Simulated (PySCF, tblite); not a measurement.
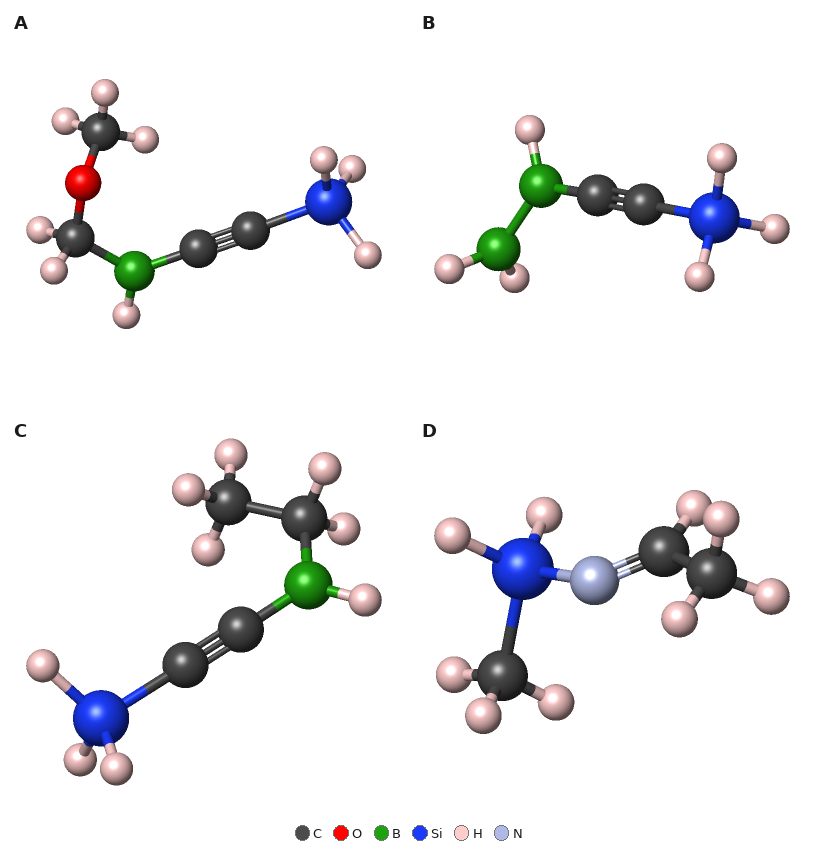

The picture comes from a calculation with PySCF and tblite.

```xyz
15
charge 0, multiplicity 1
C    -1.8682   -0.8528    0.7304
C    -2.1198    0.2872   -0.2568
B    -0.8468    1.0638   -0.7771
C     0.5288    0.6774   -0.3205
C     1.6373    0.3533    0.0602
Si    3.3161   -0.1438    0.6477
H    -1.3585   -0.4831    1.6172
H    -2.8035   -1.3169    1.0402
H    -1.2404   -1.6174    0.2785
H    -2.6649   -0.1051   -1.1222
H    -2.8061    1.0086    0.2001
H    -0.9787    1.9548   -1.5300
H     4.2991    0.8439    0.1931
H     3.6147   -1.4633    0.0833
H     3.2864   -0.1987    2.1122
```

Question: Which picture belongs to the input above?

Answer: C. The file holds C4H9BSi, `CCBC#C[SiH3]`.

Wall times: PySCF (15 atoms), 1.7 min, on one thread of Arm Neoverse N1. The times give a sense of scale. The hosts were shared, so the times are rough.
